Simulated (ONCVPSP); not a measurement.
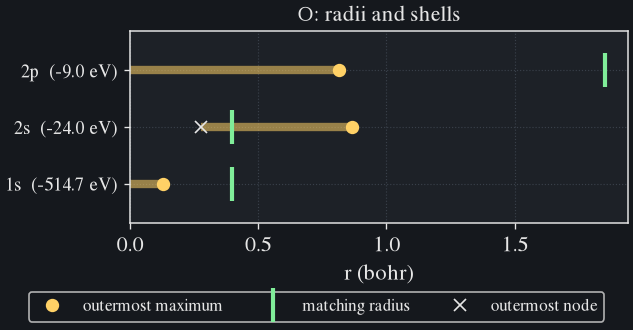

Figure 1. Outer shells of the all-electron reference atom: each bar runs from the outermost node (or the nucleus) to the outermost maximum of u(r); the tick is the radius chosen for the pseudo-wave. Shells without a tick have no pseudo-wave of their own. Levels, nodes and maxima are from ld1.x, scalar-relativistic.

- Radii against the shells: 1s: 0.40 bohr, outside the maximum; 2s: 0.40 bohr, between node and maximum; 2p: 1.85 bohr, outside the maximum.

**O: pseudopotential generation**

Oxygen (O, Z = 8), core none, reference valence 1s2 2s2 2p4, valence charge 8. Computed at this level: ONCV potential, PBE, scalar-relativistic, made with ONCVPSP 4.0.1.

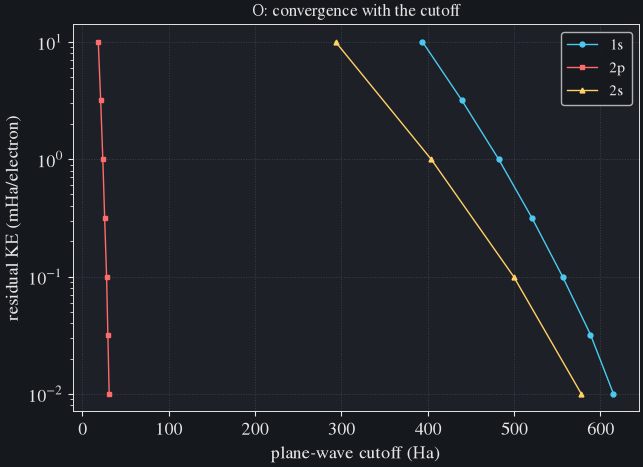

Figure 2. Residual kinetic energy of the pseudo-waves (the first of each channel, and further valence shells) beyond the plane-wave cutoff, as the generator prints it.

- Cutoffs for 1 mHa per electron: 1s: 482 Ha; 2s: 404 Ha; 2p: 24 Ha.
- Cutoffs for the occupied states: 482 Ha for 1 mHa and 556 Ha for 0.1 mHa per electron. The first is set by 1s.
- Hardest wave at 1 mHa per electron: 1s, with rc = 0.40 bohr and qcut = 38.3 1/bohr. The optimisation minimises, but can't always remove, the kinetic energy above qcut²/2 = 733.4 Ha, and a larger rc would as a rule soften the wave at some cost in transferability.

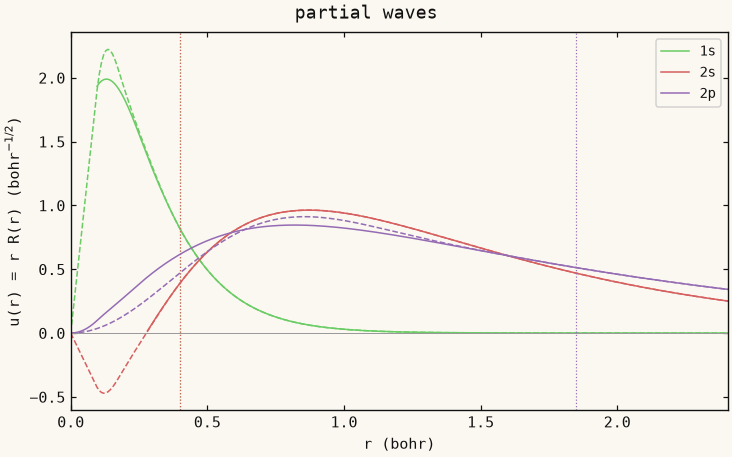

Figure 3. Pseudo-waves (dashed) against the all-electron radial functions (solid). Dotted lines mark the matching radii. The innermost oscillations of some all-electron curves aren't drawn. Pseudo-waves: 1s has no node; 2s has a node at about 0.3 bohr; 2p has no node. A node in 2s is expected, since a lower shell of the same l is also in the valence and the two must stay orthogonal.

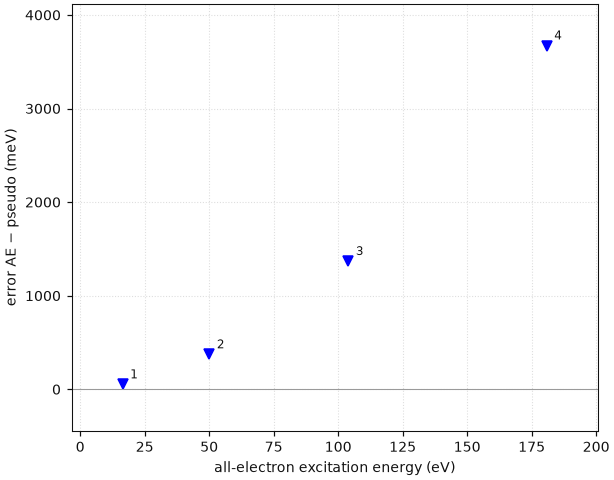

Figure 4. Errors, all-electron minus pseudo, of the energies of valence configurations relative to the unpolarised reference 1s2 2s2 2p4. Points: 1 = 1s2 2s2 2p3; 2 = 1s2 2s2 2p2; 3 = 1s2 2s2 2p1; 4 = 1s2 2s2 2p0.

- Worst configuration: 1s2 2s2 2p0 (charge +4): the error is +3674 meV on an all-electron energy of +180.80 eV relative to the reference, or 2 %.
- Configurations within 10 meV and within 50 meV: 0 and 0 of 4.

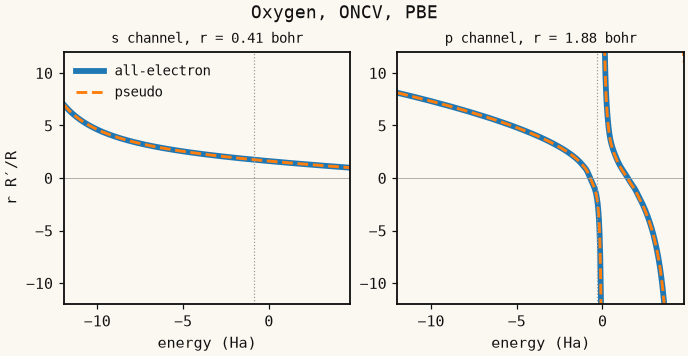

Figure 5. Logarithmic derivatives r R′/R at the test radius against energy, all-electron atom (solid) and pseudo-atom (dashed). Here R(r) is the radial function. The dotted line marks the reference energy of the channel. Not drawn: d: not judged; f: not judged.

- Zeros of the logarithmic derivative: s: all-electron nowhere, pseudo nowhere; p: all-electron -0.7 and 1.5 Ha, pseudo -0.7 and 1.4 Ha.
- Ghost states: the plot shows none: pseudo and all-electron curves have the same branches in all channels drawn. The separate test gives: no bound ghost flagged; GHOST(+) flagged for p at 135.7 eV.

Input and output of the run follow.

### Input file
```
# ATOM AND REFERENCE CONFIGURATION
# atsym  z   nc   nv     iexc    psfile
  O 8.00    0    3        4      upf
#
#   n    l    f
    1    0    2.00
    2    0    2.00
    2    1    4.00
#
# PSEUDOPOTENTIAL AND OPTIMIZATION
# lmax
    1
#
#   l,   rc,      ep,       ncon, nbas, qcut
    0    0.40    0.00    3    7   38.30
    1    1.85    0.00    5    9    8.30
#
# LOCAL POTENTIAL
# lloc, lpopt,  rc(5),   dvloc0
    4    5    0.40    0.00
#
# VANDERBILT-KLEINMAN-BYLANDER PROJECTORs
# l, nproj, debl
    0    2    1.20
    1    2    3.80
#
# MODEL CORE CHARGE
# icmod, fcfact, rcfact
    0    0.00    0.00
#
# LOG DERIVATIVE ANALYSIS
# epsh1, epsh2, depsh
  -12.00    5.00    0.04
#
# OUTPUT GRID
# rlmax, drl
    6.00    0.01
#
# TEST CONFIGURATIONS
# ncnf
    4
# nvcnf
#   n    l    f
    3
    1    0    2.00
    2    0    2.00
    2    1    3.00
#
    3
    1    0    2.00
    2    0    2.00
    2    1    2.00
#
    3
    1    0    2.00
    2    0    2.00
    2    1    1.00
#
    3
    1    0    2.00
    2    0    2.00
    2    1    0.00
#
```

Command:
```bash
oncvpsp.x < O.dat > O.out
```

### The program's output (extracts)
```
ONCVPSP  (Optimized Norm-Conservinng Vanderbilt PSeudopotential)
scalar-relativistic version 4.0.1

#   n    l    f        energy (Ha)
    1    0    2.00    -1.8914769E+01
    2    0    2.00    -8.8057190E-01
    2    1    4.00    -3.3186936E-01

Reference configufation results
  iterations    20
  all-electron total energy (Ha)   -7.50018258D+01

Begin loop to  construct optimized pseudo wave functions
and semi-local pseudopoentials for all angular momenta

Calculating optimized projector #   1

 for l=   0

    Fraction of norm inside rc  0.936036
    Optimizing pswf for qcut=  38.28 a_B^-1,  ecut= 732.84 Ha
    Residual kinetic energy error=  2.83D-08 Ha

    Energy error per electron        Cutoff
         Ha          eV             Ha
         0.01000     0.27211      394.00
         0.00100     0.02721      482.17
         0.00010     0.00272      556.16
         0.00001     0.00027      615.18

Calculating optimized projector #   2

 for l=   0

    Fraction of norm inside rc  0.031658
    Optimizing pswf for qcut=  38.28 a_B^-1,  ecut= 732.84 Ha
    Residual kinetic energy error=  1.58D-08 Ha

    Energy error per electron        Cutoff
         Ha          eV             Ha
         0.01000     0.27211      293.31
         0.00100     0.02721      404.02
         0.00010     0.00272      499.54
         0.00001     0.00027      577.94

   Wellstate for l =  1  n =  5
     eigenvalue =   3.4681
     asymptotic potential =   3.9681
     half-point radius =  3.6544

Calculating optimized projector #   1

 for l=   1

    Fraction of norm inside rc  0.825344
    Optimizing pswf for qcut=   8.30 a_B^-1,  ecut=  34.45 Ha
    Residual kinetic energy error=  9.36D-07 Ha

    Energy error per electron        Cutoff
         Ha          eV             Ha
         0.01000     0.27211       18.57
         0.00100     0.02721       23.85
         0.00010     0.00272       28.20
         0.00001     0.00027       31.21

Calculating optimized projector #   2

 for l=   1

    Fraction of norm inside rc  0.166188
    Optimizing pswf for qcut=   8.30 a_B^-1,  ecut=  34.45 Ha
    Residual kinetic energy error=  3.16D-05 Ha

    Energy error per electron        Cutoff
         Ha          eV             Ha
         0.01000     0.27211       21.88
         0.00100     0.02721       27.71
         0.00010     0.00272       32.16
         0.00001     0.00027       58.46

Construct Vanderbilt / Kleinmman-Bylander projectors

B matrix Hermiticity error, ll=   0
   1   2    3.7300E-03

  Orthonormal projector coefficients -5.9764E+01 -1.3511E+01

B matrix Hermiticity error, ll=   1
   1   2    7.6320E-05

  Orthonormal projector coefficients -1.4621E+01 -1.4871E+00

Pseudoatom total energy  -73.700796

Diagnostic tests using Vanderbilt-Kleinman-Bylander pseudopotentials
  1 or more projectors used as specified by nproj input data

   l    rcore       rmatch      e in        delta e   norm test  slope test

   0   0.4015457   0.4137375 -18.9147694  -0.0000589   1.0005136   1.0004507
   0   0.4015457   0.4137375  -0.8805719   0.0001131   1.0001665   1.0001557

   1   1.8570265   1.9134098  -0.3318694  -0.0000009   1.0000373   1.0000426
   1   1.8570265   1.9134098   3.4681306   0.0000132   1.0001477   1.0001477

 Testing for bound ghosts
   n   l    E NL Schr. Eq   E Basis Diag.   E Cutoff

   1   0      -18.914828      -18.914323   1172.19
   2   0       -0.880459        1.397439   1172.19

   2   1       -0.331870       -0.331197    114.59

 Testing for highly-localized positive-energy ghosts
       l    <radius>/rc     E Basis Diag.   E Cutoff

       1        0.766658        4.985950    114.59  WARNING - GHOST(+)

Test configuration 0

   n   l     f        eae           eps        diff
   1   0  2.0000  -18.91476935  -18.91482821   -5.89D-05
   2   0  2.0000   -0.88057190   -0.88045883    1.13D-04
   2   1  4.0000   -0.33186936   -0.33187023   -8.78D-07

    Total energies and differences
      AE_ref= -7.50018258D+01  AE_tst= -7.50018258D+01  dif=  0.00D+00
      PS_ref= -7.37007964D+01  PS_tst= -7.37007964D+01  dif=  1.56D-13
      PSP excitation error= -1.56D-13

Test configuration 1

   n   l     f        eae           eps        diff
   1   0  2.0000  -19.60819054  -19.58812818    2.01D-02
   2   0  2.0000   -1.45761465   -1.45640390    1.21D-03
   2   1  3.0000   -0.89851879   -0.89343526    5.08D-03

    Total energies and differences
      AE_ref= -7.50018258D+01  AE_tst= -7.43980121D+01  dif=  6.04D-01
      PS_ref= -7.37007964D+01  PS_tst= -7.30988679D+01  dif=  6.02D-01
      PSP excitation error=  1.89D-03

Test configuration 2

   n   l     f        eae           eps        diff
   1   0  2.0000  -20.49678569  -20.42956816    6.72D-02
   2   0  2.0000   -2.14418580   -2.13676289    7.42D-03
   2   1  2.0000   -1.58911092   -1.56799706    2.11D-02

    Total energies and differences
      AE_ref= -7.50018258D+01  AE_tst= -7.31637494D+01  dif=  1.84D+00
      PS_ref= -7.37007964D+01  PS_tst= -7.18764409D+01  dif=  1.82D+00
      PSP excitation error=  1.37D-02

Test configuration 3

   n   l     f        eae           eps        diff
   1   0  2.0000  -21.56493167  -21.41321700    1.52D-01
   2   0  2.0000   -2.92121457   -2.89742904    2.38D-02
   2   1  1.0000   -2.38713604   -2.33117771    5.60D-02

    Total energies and differences
      AE_ref= -7.50018258D+01  AE_tst= -7.11841145D+01  dif=  3.82D+00
      PS_ref= -7.37007964D+01  PS_tst= -6.99333588D+01  dif=  3.77D+00
      PSP excitation error=  5.03D-02

Test configuration 4

   n   l     f        eae           eps        diff
   1   0  2.0000  -22.80204874  -22.52217750    2.80D-01
   2   0  2.0000   -3.77503404   -3.71842912    5.66D-02

    Total energies and differences
      AE_ref= -7.50018258D+01  AE_tst= -6.83579341D+01  dif=  6.64D+00
      PS_ref= -7.37007964D+01  PS_tst= -6.71916015D+01  dif=  6.51D+00
      PSP excitation error=  1.35D-01
```

### Summary

- outcome: generated
- cutoffs needed: 482 Ha and 556 Ha (the cutoffs at which the residual kinetic energy of the hardest occupied pseudo-wave falls to 1 and 0.1 mHa per electron)
- ghost test: no bound ghost flagged; GHOST(+) flagged for p at 135.7 eV
- largest excitation error: +3674 meV (all-electron minus pseudo) for 1s2 2s2 2p0, out of 4 test configurations
- range over which the phases arctan(r R′/R) at the test radius agree within 0.05 rad (a looser test near the poles than one of phase shifts): s: over the whole range computed; p: up to about 1.1 Ha; d: not judged, local potential alone; f: not judged, local potential alone
- hardware: 1 CPU thread, shared host
- wall time: 2.7 s

### Notes

An excitation error of 3674 meV in its own tests makes this a poorly transferable potential.
